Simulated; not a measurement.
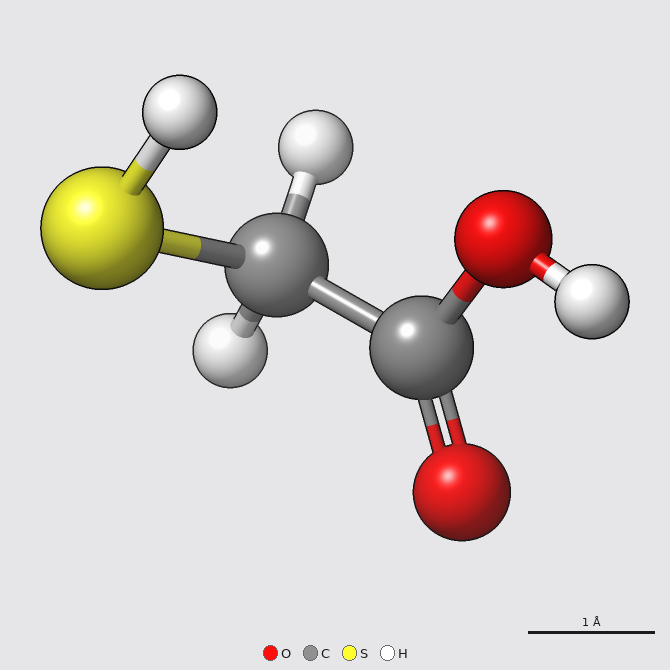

The picture shows the input geometry.

The calculation was set up as follows.

```yaml
crystal:
  periodic: [false, false, false]
  atoms:
    - {symbol: O, position_ang: [1.116233, -1.345635, 0.923374]}
    - {symbol: C, position_ang: [0.690626, -0.425668, 0.283806]}
    - {symbol: O, position_ang: [1.307764, 0.766299, 0.210848]}
    - {symbol: C, position_ang: [-0.574977, -0.440212, -0.524157]}
    - {symbol: S, position_ang: [-1.895095, 0.503669, 0.282984]}
    - {symbol: H, position_ang: [2.091788, 0.709789, 0.774633]}
    - {symbol: H, position_ang: [-0.930337, -1.466880, -0.584069]}
    - {symbol: H, position_ang: [-0.398081, -0.055564, -1.528788]}
    - {symbol: H, position_ang: [-1.319323, 1.708001, 0.144269]}
basis:
  gaussian: {orbitals: "6-31G*"}
hamiltonian: {xc: {name: revPBE}}
md: {timestep: 2 fs, n_steps: 30, ensemble: nvt_langevin, temperature: 300, initial_velocities: maxwell_boltzmann, friction: 0.01, seed: 188}
```

It was started with:

```sh
dft run in.yaml --threads 2 --pin off --events-out ev --progress --plain --max-ram 4352MiB
```

Result (its end):

```
mean field -17064.23526795 eV, -627.0990795430 hartree, gradient 2.7e-5 eV, S^2 0.000000; 1 other end points of the search recorded, 0 dependent functions left out
the calculation of the forces begins
reference -17064.23529797 eV, -627.0990806465 hartree; 24, 24 occupied and 63, 63 virtual orbitals, 990 factors
md step    30: t =    60.00 fs  T =   263.4 K  F+E_penalty+E_count = -17064.23526795 eV  E_kin = 0.306396 eV  (29 SCF iters)
Total energy: -17064.23529797 eV, -627.0990806465 hartree
Atom 0 at     1.110693    -1.277335     0.859582 Å, force     0.624836    -0.790282     0.659817 eV/Å
Atom 1 at     0.740870    -0.309121     0.249036 Å, force    -1.637335     0.955433    -1.563721 eV/Å
Atom 2 at     1.420415     0.889410     0.159345 Å, force    -0.745525    -0.316360    -0.384949 eV/Å
Atom 3 at    -0.632656    -0.254083    -0.580867 Å, force     2.284935    -0.126319     0.420691 eV/Å
Atom 4 at    -1.963923     0.474944     0.354333 Å, force    -1.206005     0.122946     0.536960 eV/Å
Atom 5 at     2.256501     0.721177     0.619295 Å, force     0.683150     0.016271     0.496202 eV/Å
Atom 6 at    -0.874006    -1.288379    -0.794651 Å, force    -0.423568    -0.645604     0.338375 eV/Å
Atom 7 at    -0.478746     0.165389    -1.572339 Å, force     0.151475     0.745659    -0.316897 eV/Å
Atom 8 at    -1.438803     1.690498     0.646717 Å, force     0.268037     0.038257    -0.186478 eV/Å
Dipole moment:     0.283608     0.293087    -0.220148 e Å
```

Self-consistency was reached.

Time and hardware: the run behind this (9 atoms in its input) needed 41 s on 2 threads of Arm Neoverse V2. The host was shared, and the program was a development build.
